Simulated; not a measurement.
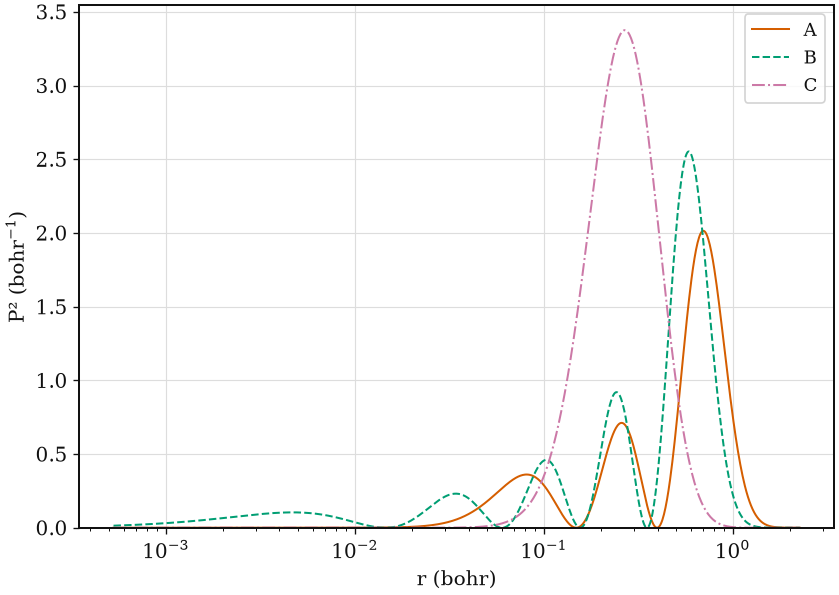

The americium ion Am²⁴⁺ in the configuration [Xe] 4f14 5d3 (high spin). Level of theory: scalar-relativistic Kohn-Sham, PBE, spin-polarised, spherical densities, point nucleus. Computed with the in-house radial solver.

The plot shows the radial probability densities P² of 5d up, 4f up and 5s up.

Which curve belongs to which orbital?

Answer. A is 5d up; B is 5s up; C is 4f up. 4f up: outer maximum at 0.269 bohr, ⟨r⟩ = 0.328 bohr, 0 nodes, eigenvalue −1015 eV; 5s up: outer maximum at 0.585 bohr, ⟨r⟩ = 0.601 bohr, 4 nodes, eigenvalue −896.5 eV; 5d up: outer maximum at 0.699 bohr, ⟨r⟩ = 0.722 bohr, 2 nodes, eigenvalue −628.1 eV.

The run behind this took 0.38 s of wall time on one thread (processor not recorded).
